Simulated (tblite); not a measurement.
Geometry relaxation of C₄H₁₁BOSi₂ (part 1 of 4)

C₄H₁₁BOSi₂, computed with GFN2-xTB geometry optimisation, gas phase (tblite 0.8.0).

It belongs to a series of runs on one base structure; here: H on Si replaced by CH2SiH3.

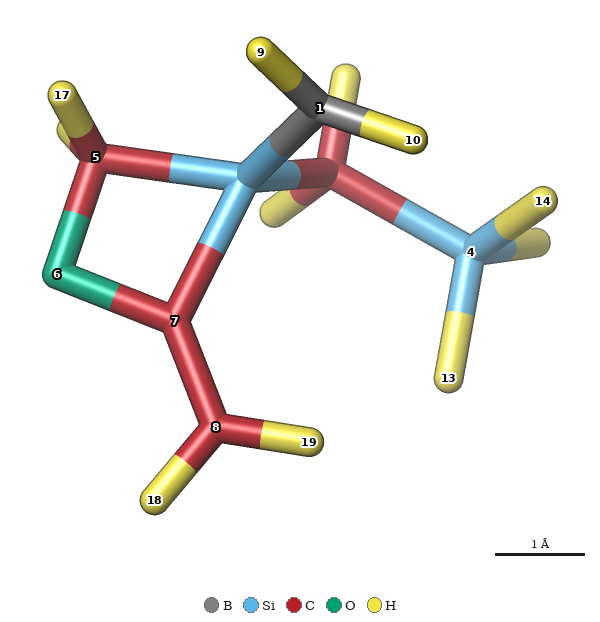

**Figure 1.** The starting structure (stick view, seen at a tilt; atoms are numbered from 1 in the order of the input). Bond lengths as drawn: B–H 1.18 Å, B–Si 1.94 Å, C–C 1.33 Å, C–H 1.08 to 1.12 Å, C–O 1.42 to 1.45 Å, C–Si 1.72 to 1.88 Å and H–Si 1.46 to 1.49 Å.

### Summary

```json
{"quantity": "outcome", "value": "converged"}
{"quantity": "total energy", "value": "−621.2104 eV"}
{"quantity": "hardware", "value": "1 CPU thread, shared host"}
{"quantity": "wall time", "value": "1.9 s"}
{"quantity": "peak memory", "value": "0.18 GiB"}
```

### The input
```
{"job": {"kind": "relax", "xc": "GFN2-xTB", "basis": "xTB"}, "charge": 0, "multiplicity": 1}
B      0.293300     2.251900     0.302800
Si    -0.274600     0.541500    -0.419500
C      1.046300    -0.574800    -1.152900
Si     2.285400    -1.045500     0.137400
C     -1.764400     0.555100    -1.285600
O     -2.576100    -0.170700    -0.370300
C     -1.517100    -0.342700     0.606300
C     -1.458300    -0.921000     1.804200
H     -0.366600     3.209500     0.090400
H      1.101300     2.290300     1.156200
H      1.547600    -0.032300    -1.979100
H      0.555400    -1.490100    -1.559000
H      1.614700    -1.811400     1.223500
H      2.907200     0.155800     0.707900
H      3.323700    -1.882100    -0.465100
H     -1.684900     0.011600    -2.244000
H     -2.152300     1.590900    -1.425100
H     -2.348200    -1.401400     2.211900
H     -0.542400    -0.925300     2.370300
```

The first line tells a small driver script what to run in tblite; the rest is the geometry in Å.

Launched with:
```bash
OMP_NUM_THREADS=1 python <driver script> task.json out
```

### The program's output
```
step      E/eV     max force
  0    -620.03098    7.111
  1    -620.68151    1.325
  2    -620.78549    0.963
  3    -620.88986    0.772
  4    -620.95890    0.702
  5    -621.04020    0.622
  6    -621.07169    0.451
  7    -621.09406    0.308
  8    -621.11177    0.367
  9    -621.13441    0.417
 10    -621.15160    0.327
 11    -621.16365    0.247
 12    -621.16993    0.139
 13    -621.17384    0.152
 14    -621.17793    0.151
 15    -621.18242    0.220
 16    -621.18662    0.208
 17    -621.18974    0.133
 18    -621.19165    0.111
 19    -621.19291    0.104
 20    -621.19399    0.100
 21    -621.19493    0.069
 22    -621.19578    0.083
 23    -621.19659    0.088
 24    -621.19737    0.083
 25    -621.19807    0.075
 26    -621.19868    0.077
 27    -621.19924    0.093
 28    -621.19993    0.118
 29    -621.20085    0.135
 30    -621.20196    0.123
 31    -621.20308    0.074
 32    -621.20403    0.064
 33    -621.20476    0.067
 34    -621.20530    0.080
 35    -621.20571    0.062
 36    -621.20604    0.044
 37    -621.20633    0.039
 38    -621.20665    0.055
 39    -621.20699    0.062
 40    -621.20731    0.043
 41    -621.20760    0.042
 42    -621.20788    0.036
 43    -621.20815    0.041
 44    -621.20838    0.036
 45    -621.20858    0.033
 46    -621.20876    0.038
 47    -621.20896    0.031
 48    -621.20917    0.036
 49    -621.20935    0.028
 50    -621.20951    0.026
 51    -621.20965    0.031
 52    -621.20977    0.026
 53    -621.20987    0.023
 54    -621.20994    0.019
 55    -621.21001    0.022
 56    -621.21008    0.020
 57    -621.21014    0.019
 58    -621.21018    0.016
 59    -621.21023    0.018
 60    -621.21028    0.025
 61    -621.21034    0.022
 62    -621.21038    0.012
 63    -621.21039    0.007
```

### Trajectory as extended XYZ (Å, eV, eV/Å), 42 of the 64 frames kept, from step=0 to step=63
```
19
Properties=species:S:1:pos:R:3:forces:R:3 step=0 energy=-620.03098
B     0.2933    2.2519    0.3028   -0.2990   0.2140   0.4890
Si   -0.2746    0.5415   -0.4195    6.4220   1.1940   2.8110
C     1.0463   -0.5748   -1.1529   -0.4010  -0.3340  -1.2170
Si    2.2854   -1.0455    0.1374    0.5820  -0.5440   1.0140
C    -1.7644    0.5551   -1.2856   -5.2990   0.6290  -4.3200
O    -2.5761   -0.1707   -0.3703    1.7990  -0.2360   1.8080
C    -1.5171   -0.3427    0.6063   -1.3490  -0.7790   0.6190
C    -1.4583   -0.9210    1.8042   -1.3360  -0.1540  -0.4870
H    -0.3666    3.2095    0.0904    0.3870  -0.0900   0.0440
H     1.1013    2.2903    1.1562   -0.0550   0.1490  -0.2540
H     1.5476   -0.0323   -1.9791   -0.2890  -0.4620   0.2810
H     0.5554   -1.4901   -1.5590    0.4890   0.5970   0.0460
H     1.6147   -1.8114    1.2235    0.2310   0.2130  -0.3090
H     2.9072    0.1558    0.7079   -0.0250  -0.0630  -0.0450
H     3.3237   -1.8821   -0.4651    0.0660  -0.0380  -0.0080
H    -1.6849    0.0116   -2.2440   -0.7840   0.4120  -0.0430
H    -2.1523    1.5909   -1.4251   -0.3540  -0.7930  -0.3990
H    -2.3482   -1.4014    2.2119    0.4050   0.0590   0.1170
H    -0.5424   -0.9253    2.3703   -0.1910   0.0260  -0.1470
19
Properties=species:S:1:pos:R:3:forces:R:3 step=2 energy=-620.78549
B     0.2899    2.2647    0.3199    0.0120   0.3730   0.4910
Si   -0.1848    0.5629   -0.3749   -0.1780   0.1590  -0.0730
C     1.0486   -0.5868   -1.1764    0.3870  -0.1540   0.1270
Si    2.2980   -1.0586    0.1571    0.2100  -0.2180   0.1050
C    -1.8340    0.5626   -1.3410    0.6670  -0.0710   0.2900
O    -2.5378   -0.1766   -0.3288    0.2750   0.0160   0.3370
C    -1.5360   -0.3464    0.6005    0.4700  -0.1830   0.6630
C    -1.4834   -0.9279    1.8033   -0.2740   0.3100  -0.7560
H    -0.3573    3.2079    0.0915    0.1530   0.1520   0.0150
H     1.1011    2.2961    1.1514    0.1760   0.2880   0.0860
H     1.5423   -0.0434   -1.9757    0.0570  -0.2110  -0.2110
H     0.5650   -1.4783   -1.5603    0.0660  -0.0130  -0.2230
H     1.6200   -1.8068    1.2171    0.0770   0.0230  -0.0240
H     2.9070    0.1546    0.7071    0.0160  -0.0250  -0.0010
H     3.3263   -1.8836   -0.4652    0.1580  -0.0980   0.0030
H    -1.7079    0.0147   -2.2580   -0.8240  -0.0310  -0.4980
H    -2.1703    1.5824   -1.4382   -0.7970  -0.0590  -0.4230
H    -2.3431   -1.4034    2.2180   -0.2280  -0.2660   0.3240
H    -0.5534   -0.9246    2.3632   -0.4230   0.0070  -0.2300
19
Properties=species:S:1:pos:R:3:forces:R:3 step=3 energy=-620.88986
B     0.2907    2.2816    0.3399   -0.1030  -0.1380   0.1380
Si   -0.1857    0.5712   -0.3707    0.5540   0.1100  -0.0990
C     1.0638   -0.5968   -1.1797    0.0180   0.2100   0.4890
Si    2.3068   -1.0685    0.1646    0.1730  -0.0170  -0.1300
C    -1.8178    0.5602   -1.3324   -0.0690   0.0860  -0.4530
O    -2.5196   -0.1785   -0.3065   -0.1470   0.2220  -0.4160
C    -1.5263   -0.3448    0.6032    0.5910  -0.0280   0.4490
C    -1.4957   -0.9251    1.7912   -0.2470  -0.1590   0.1850
H    -0.3503    3.2110    0.0921    0.0180   0.3860   0.0060
H     1.1055    2.3059    1.1522    0.3530   0.3170   0.3030
H     1.5424   -0.0524   -1.9808    0.1730  -0.1210  -0.2820
H     0.5692   -1.4754   -1.5669    0.0110  -0.1480  -0.2230
H     1.6236   -1.8049    1.2147   -0.0040  -0.0860   0.1220
H     2.9075    0.1537    0.7070    0.0240  -0.0470   0.0030
H     3.3313   -1.8867   -0.4651    0.2180  -0.1450   0.0020
H    -1.7371    0.0119   -2.2807   -0.7150   0.2150   0.1900
H    -2.1995    1.5828   -1.4544   -0.4780  -0.5610  -0.2310
H    -2.3486   -1.4117    2.2291   -0.0660  -0.0910   0.0780
H    -0.5701   -0.9242    2.3536   -0.3040  -0.0070  -0.1320
19
Properties=species:S:1:pos:R:3:forces:R:3 step=5 energy=-621.04020
B     0.2874    2.3014    0.3799    0.0490  -0.0900  -0.0210
Si   -0.1577    0.5908   -0.3707    0.1980   0.0080  -0.2510
C     1.0873   -0.6030   -1.1670   -0.1770   0.1700  -0.1040
Si    2.3319   -1.0851    0.1695    0.0570   0.0230  -0.1440
C    -1.8045    0.5616   -1.3442   -0.4870   0.0700  -0.3810
O    -2.4916   -0.1677   -0.2948    0.0310   0.1770  -0.4280
C    -1.4875   -0.3374    0.6151   -0.2340  -0.0740   0.0810
C    -1.5274   -0.9350    1.7942    0.0350   0.0360  -0.0480
H    -0.3374    3.2386    0.0946    0.0670   0.2370   0.1080
H     1.1325    2.3412    1.1713    0.1360   0.2800   0.2040
H     1.5520   -0.0761   -2.0007    0.1600  -0.1370   0.0440
H     0.5792   -1.4743   -1.5865    0.1080   0.0750   0.1010
H     1.6295   -1.8074    1.2186    0.0320  -0.0970   0.1100
H     2.9103    0.1493    0.7071    0.0760  -0.0490   0.0190
H     3.3534   -1.9009   -0.4647    0.2360  -0.1570   0.0150
H    -1.8234    0.0187   -2.3042   -0.2510   0.0780   0.4040
H    -2.2715    1.5495   -1.4922   -0.0750  -0.4150   0.0190
H    -2.3627   -1.4297    2.2492   -0.2050  -0.0190  -0.1330
H    -0.6098   -0.9252    2.3361    0.2440  -0.1150   0.4060
19
Properties=species:S:1:pos:R:3:forces:R:3 step=6 energy=-621.07169
B     0.2877    2.3053    0.3902    0.1100   0.0170  -0.0300
Si   -0.1488    0.5958   -0.3760   -0.0920   0.0350  -0.2180
C     1.0905   -0.6017   -1.1658   -0.0870   0.0830  -0.1830
Si    2.3395   -1.0891    0.1680   -0.0020  -0.0220  -0.1030
C    -1.8086    0.5630   -1.3528   -0.2580   0.0150  -0.0960
O    -2.4837   -0.1617   -0.2996   -0.0480   0.0230  -0.1910
C    -1.4818   -0.3359    0.6178   -0.2980  -0.0020  -0.1110
C    -1.5347   -0.9374    1.7953    0.1390   0.0620  -0.0380
H    -0.3327    3.2502    0.0973    0.1180   0.1090   0.1500
H     1.1420    2.3558    1.1800    0.0050   0.2360   0.1070
H     1.5576   -0.0849   -2.0051    0.1680  -0.0980   0.0680
H     0.5839   -1.4726   -1.5896    0.0870   0.0740   0.1440
H     1.6317   -1.8099    1.2216    0.0820  -0.0560   0.0370
H     2.9125    0.1472    0.7075    0.0860  -0.0540   0.0140
H     3.3636   -1.9076   -0.4644    0.1900  -0.1220   0.0330
H    -1.8506    0.0216   -2.3032   -0.1360  -0.0850   0.1880
H    -2.2919    1.5335   -1.5018   -0.0880  -0.1190   0.0330
H    -2.3703   -1.4347    2.2519   -0.1560   0.0330  -0.1970
H    -0.6157   -0.9277    2.3392    0.1790  -0.1290   0.3930
19
Properties=species:S:1:pos:R:3:forces:R:3 step=8 energy=-621.11177
B     0.2945    2.3118    0.4006    0.1290   0.1080  -0.0540
Si   -0.1464    0.6054   -0.3929   -0.2950   0.1040  -0.0220
C     1.0925   -0.5959   -1.1705    0.0970  -0.0030  -0.0350
Si    2.3481   -1.0959    0.1606   -0.0140  -0.0650  -0.0230
C    -1.8215    0.5645   -1.3642   -0.0010  -0.0620   0.1750
O    -2.4817   -0.1564   -0.3116   -0.2110  -0.2020   0.2220
C    -1.4859   -0.3331    0.6158   -0.0350   0.0780  -0.1470
C    -1.5361   -0.9375    1.7956    0.1140   0.0340   0.0010
H    -0.3197    3.2690    0.1096    0.1460  -0.0310   0.1630
H     1.1524    2.3861    1.1956   -0.1300   0.1130  -0.0240
H     1.5748   -0.0995   -2.0088    0.1730   0.0040  -0.0160
H     0.5927   -1.4688   -1.5868   -0.0150  -0.0300   0.0830
H     1.6399   -1.8154    1.2259    0.1400   0.0020  -0.0830
H     2.9200    0.1411    0.7084    0.0730  -0.0950  -0.0190
H     3.3854   -1.9216   -0.4614    0.0440  -0.0190   0.0770
H    -1.8914    0.0175   -2.2968   -0.0070  -0.2600  -0.1610
H    -2.3242    1.5130   -1.5125   -0.1400   0.2690   0.0120
H    -2.3852   -1.4373    2.2427    0.0530   0.1400  -0.2720
H    -0.6181   -0.9376    2.3612   -0.1200  -0.0850   0.1210
19
Properties=species:S:1:pos:R:3:forces:R:3 step=9 energy=-621.13441
B     0.3029    2.3178    0.4038    0.0850   0.0880  -0.0730
Si   -0.1525    0.6142   -0.4048   -0.2050   0.0880   0.0840
C     1.0951   -0.5912   -1.1746    0.1240  -0.0010   0.0820
Si    2.3525   -1.1015    0.1545    0.0270  -0.0480   0.0220
C    -1.8329    0.5639   -1.3682   -0.0860  -0.0900   0.1310
O    -2.4885   -0.1590   -0.3146   -0.1820  -0.2030   0.3150
C    -1.4911   -0.3304    0.6120    0.1730   0.0750  -0.0280
C    -1.5325   -0.9356    1.7944    0.0360   0.0230  -0.0210
H    -0.3072    3.2801    0.1228    0.1070  -0.0310   0.1220
H     1.1547    2.4085    1.2049   -0.1270   0.0170  -0.0580
H     1.5915   -0.1082   -2.0112    0.1320   0.0430  -0.0480
H     0.5977   -1.4674   -1.5816   -0.0580  -0.0610   0.0270
H     1.6493   -1.8191    1.2263    0.1370   0.0080  -0.1150
H     2.9272    0.1342    0.7084    0.0610  -0.1170  -0.0410
H     3.4005   -1.9310   -0.4570   -0.0450   0.0380   0.0900
H    -1.9154    0.0071   -2.2951    0.0510  -0.2100  -0.1720
H    -2.3467    1.5077   -1.5174   -0.0970   0.2560   0.0130
H    -2.3931   -1.4340    2.2272    0.1250   0.1530  -0.2540
H    -0.6212   -0.9468    2.3807   -0.2560  -0.0280  -0.0750
19
Properties=species:S:1:pos:R:3:forces:R:3 step=11 energy=-621.16365
B     0.3177    2.3283    0.4023   -0.0260  -0.0100  -0.0800
Si   -0.1677    0.6289   -0.4169    0.0560   0.0030   0.0360
C     1.1020   -0.5837   -1.1771    0.0280   0.0230   0.1110
Si    2.3599   -1.1099    0.1472    0.0570   0.0250   0.0270
C    -1.8598    0.5583   -1.3702   -0.1970  -0.0850   0.0220
O    -2.5046   -0.1706   -0.3054    0.0310  -0.0120   0.1570
C    -1.4907   -0.3242    0.6075    0.2290   0.0400   0.0820
C    -1.5256   -0.9307    1.7895   -0.0570   0.0240  -0.0720
H    -0.2863    3.2944    0.1459   -0.0070   0.0730   0.0080
H     1.1516    2.4376    1.2145   -0.0120  -0.1070  -0.0320
H     1.6193   -0.1176   -2.0147   -0.0060   0.0300   0.0160
H     0.6019   -1.4670   -1.5720   -0.0300   0.0260  -0.0040
H     1.6685   -1.8245    1.2214    0.0650  -0.0440  -0.0570
H     2.9404    0.1189    0.7062    0.0730  -0.0750  -0.0340
H     3.4178   -1.9414   -0.4466   -0.0800   0.0470   0.0520
H    -1.9419   -0.0153   -2.2965    0.0490  -0.0090   0.0340
H    -2.3779    1.5098   -1.5214   -0.0090  -0.0440   0.0320
H    -2.3987   -1.4219    2.1929    0.0030   0.0460  -0.1290
H    -0.6357   -0.9601    2.4038   -0.1700   0.0470  -0.1690
19
Properties=species:S:1:pos:R:3:forces:R:3 step=12 energy=-621.16993
B     0.3203    2.3307    0.4000   -0.0460  -0.0170  -0.0650
Si   -0.1705    0.6321   -0.4179    0.0940  -0.0090  -0.0470
C     1.1046   -0.5822   -1.1755   -0.0140   0.0280   0.0640
Si    2.3627   -1.1112    0.1468    0.0290   0.0400   0.0100
C    -1.8697    0.5548   -1.3689   -0.1090  -0.0480   0.0160
O    -2.5070   -0.1740   -0.2981    0.0760   0.0500   0.0560
C    -1.4854   -0.3216    0.6075    0.1150   0.0290   0.0450
C    -1.5253   -0.9290    1.7868   -0.0550   0.0200  -0.0630
H    -0.2820    3.2984    0.1510   -0.0290   0.0930  -0.0190
H     1.1500    2.4405    1.2150    0.0190  -0.1220  -0.0210
H     1.6247   -0.1186   -2.0148   -0.0420   0.0160   0.0540
H     0.6019   -1.4662   -1.5700   -0.0040   0.0650   0.0080
H     1.6742   -1.8264    1.2186    0.0340  -0.0670  -0.0160
H     2.9448    0.1139    0.7049    0.0900  -0.0290  -0.0130
H     3.4190   -1.9421   -0.4431   -0.0420   0.0160   0.0200
H    -1.9453   -0.0208   -2.2971    0.0170   0.0270   0.1030
H    -2.3843    1.5106   -1.5214   -0.0080  -0.1320   0.0420
H    -2.3993   -1.4180    2.1825   -0.0870  -0.0030  -0.0890
H    -0.6432   -0.9616    2.4041   -0.0370   0.0450  -0.0850
19
Properties=species:S:1:pos:R:3:forces:R:3 step=14 energy=-621.17793
B     0.3206    2.3340    0.3949   -0.0340   0.0380  -0.0210
Si   -0.1693    0.6361   -0.4227    0.0190   0.0340  -0.1040
C     1.1074   -0.5794   -1.1705   -0.0240   0.0150  -0.0190
Si    2.3672   -1.1109    0.1473   -0.0240   0.0180   0.0170
C    -1.8826    0.5487   -1.3651    0.1280   0.0230   0.0350
O    -2.5050   -0.1749   -0.2863    0.0400   0.0610  -0.0410
C    -1.4738   -0.3162    0.6082   -0.0750   0.0140  -0.0290
C    -1.5286   -0.9270    1.7817   -0.0060  -0.0090   0.0200
H    -0.2785    3.3081    0.1554   -0.0130   0.0460  -0.0260
H     1.1494    2.4365    1.2141    0.0010  -0.1240  -0.0470
H     1.6281   -0.1190   -2.0119   -0.0420   0.0220   0.0640
H     0.6019   -1.4613   -1.5675    0.0090   0.0590   0.0250
H     1.6827   -1.8327    1.2148    0.0090  -0.0710   0.0190
H     2.9557    0.1072    0.7030    0.1070   0.0370   0.0200
H     3.4186   -1.9426   -0.4386    0.0200  -0.0300  -0.0310
H    -1.9502   -0.0261   -2.2929   -0.0280  -0.0170   0.0910
H    -2.3942    1.5039   -1.5195   -0.0500  -0.1030   0.0410
H    -2.4060   -1.4143    2.1660   -0.1320  -0.0220  -0.0700
H    -0.6534   -0.9609    2.4000    0.0950   0.0110   0.0560
19
Properties=species:S:1:pos:R:3:forces:R:3 step=15 energy=-621.18242
B     0.3199    2.3370    0.3910   -0.0220   0.0650   0.0000
Si   -0.1678    0.6396   -0.4289   -0.0500   0.0670  -0.0590
C     1.1085   -0.5769   -1.1674   -0.0050   0.0030  -0.0360
Si    2.3695   -1.1102    0.1479   -0.0270  -0.0040   0.0330
C    -1.8877    0.5454   -1.3622    0.2110   0.0540   0.0290
O    -2.5031   -0.1737   -0.2806    0.0030   0.0370  -0.0550
C    -1.4680   -0.3124    0.6084   -0.1200   0.0070  -0.0350
C    -1.5308   -0.9259    1.7791    0.0220  -0.0250   0.0650
H    -0.2766    3.3160    0.1576    0.0040   0.0060  -0.0230
H     1.1493    2.4310    1.2125   -0.0210  -0.1160  -0.0690
H     1.6295   -0.1187   -2.0084   -0.0180   0.0390   0.0350
H     0.6021   -1.4568   -1.5652    0.0000   0.0230   0.0210
H     1.6884   -1.8388    1.2129    0.0030  -0.0570   0.0230
H     2.9656    0.1039    0.7023    0.1000   0.0510   0.0270
H     3.4192   -1.9438   -0.4364    0.0300  -0.0370  -0.0500
H    -1.9545   -0.0299   -2.2873   -0.0380  -0.0620   0.0360
H    -2.4021    1.4963   -1.5172   -0.0730  -0.0290   0.0250
H    -2.4140   -1.4125    2.1532   -0.0880  -0.0070  -0.0630
H    -0.6574   -0.9602    2.3992    0.0900  -0.0130   0.0930
19
Properties=species:S:1:pos:R:3:forces:R:3 step=17 energy=-621.18974
B     0.3177    2.3445    0.3826   -0.0160   0.0430   0.0050
Si   -0.1684    0.6493   -0.4413   -0.0790   0.0540   0.0920
C     1.1097   -0.5714   -1.1627    0.0190   0.0060   0.0050
Si    2.3727   -1.1089    0.1502    0.0230  -0.0220   0.0410
C    -1.8891    0.5425   -1.3574    0.0900   0.0530  -0.0410
O    -2.5012   -0.1701   -0.2741   -0.0150  -0.0080  -0.0290
C    -1.4633   -0.3060    0.6091   -0.0460   0.0090   0.0210
C    -1.5326   -0.9247    1.7772    0.0260  -0.0190   0.0560
H    -0.2727    3.3303    0.1609    0.0140  -0.0120  -0.0200
H     1.1475    2.4152    1.2060   -0.0230  -0.0790  -0.0670
H     1.6324   -0.1153   -2.0012    0.0220   0.0570  -0.0260
H     0.6021   -1.4486   -1.5598   -0.0140  -0.0330  -0.0010
H     1.6989   -1.8526    1.2108   -0.0010  -0.0180   0.0180
H     2.9885    0.0997    0.7023    0.0490   0.0130   0.0160
H     3.4214   -1.9477   -0.4350   -0.0010  -0.0110  -0.0540
H    -1.9626   -0.0405   -2.2750   -0.0160  -0.0770  -0.0470
H    -2.4189    1.4826   -1.5115   -0.0530   0.0720  -0.0290
H    -2.4310   -1.4084    2.1261    0.0420   0.0160  -0.0150
H    -0.6608   -0.9604    2.4033   -0.0220  -0.0440   0.0730
19
Properties=species:S:1:pos:R:3:forces:R:3 step=18 energy=-621.19165
B     0.3165    2.3471    0.3801   -0.0210   0.0110  -0.0030
Si   -0.1703    0.6529   -0.4423   -0.0310   0.0120   0.1060
C     1.1099   -0.5697   -1.1616    0.0110   0.0180   0.0260
Si    2.3737   -1.1088    0.1517    0.0370  -0.0130   0.0230
C    -1.8871    0.5433   -1.3574   -0.0260   0.0260  -0.0610
O    -2.5013   -0.1692   -0.2739    0.0000  -0.0090  -0.0170
C    -1.4641   -0.3045    0.6099    0.0060   0.0160   0.0380
C    -1.5321   -0.9247    1.7780    0.0110  -0.0010   0.0170
H    -0.2718    3.3333    0.1610    0.0070   0.0110  -0.0200
H     1.1463    2.4085    1.2024   -0.0010  -0.0570  -0.0420
H     1.6332   -0.1127   -1.9996    0.0160   0.0450  -0.0200
H     0.6016   -1.4473   -1.5583   -0.0040  -0.0200  -0.0010
H     1.7013   -1.8566    1.2109    0.0010  -0.0060   0.0150
H     2.9955    0.0992    0.7028    0.0280  -0.0130   0.0080
H     3.4217   -1.9489   -0.4362   -0.0160   0.0020  -0.0460
H    -1.9640   -0.0450   -2.2723    0.0010  -0.0410  -0.0400
H    -2.4234    1.4808   -1.5102   -0.0220   0.0580  -0.0480
H    -2.4344   -1.4070    2.1189    0.0590   0.0050   0.0150
H    -0.6612   -0.9615    2.4065   -0.0560  -0.0430   0.0510
```

Hardware used: one thread of Intel Xeon at 2.5 GHz. The machine was shared with other jobs.
